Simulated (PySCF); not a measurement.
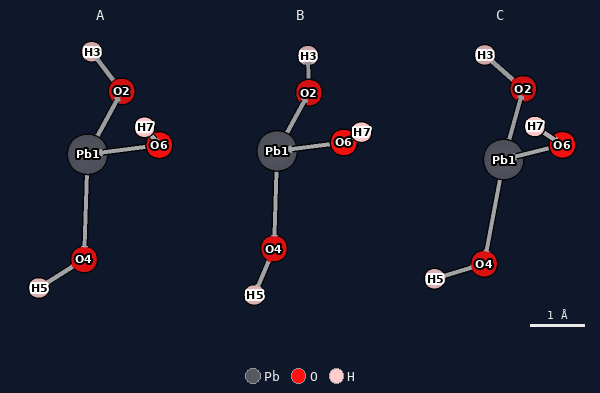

3 geometries from one relaxation of PbH$_{3}$O$_{3}$ (charge +1), in shuffled order. The picture is a ball-and-stick view, seen from a free direction.

Level of theory: RKS r2SCAN, Pb def2-SVP with ECP60, O def2-SVP, H def2-SVP; non-relativistic Hamiltonian with scalar-relativistic core potentials; density fitting in PySCF 2.14.0. Settings: symmetry kept (C3v).

### Order the frames from highest to lowest energy.

B, A, C. They are steps 0, 5, 12, at +40.3 kcal/mol, +3.80 kcal/mol relative to the last. After 12 geometry steps the energy has fallen by 40.3 kcal/mol. The largest force component goes from 3 to 0.0036 eV/Å. The atom that moves furthest after the best rigid fit is Pb1 (0.55 Å). Largest moves by element: Pb 0.55 Å, H 0.51 Å, O 0.37 Å. Among the contacts that change: Pb1–O2 1.918 → 2.062 Å, O2–H3 0.966 → 0.978 Å. Bond angles that change, for instance: Pb1–O4–H5 158.7° → 114.1°, O2–Pb1–O4 108.9° → 116.3°.

Timing: the PySCF run behind this (7 atoms in its input) needed 44 s of wall time on 2 threads of Arm Neoverse V1. The host was shared, so the time is rough.
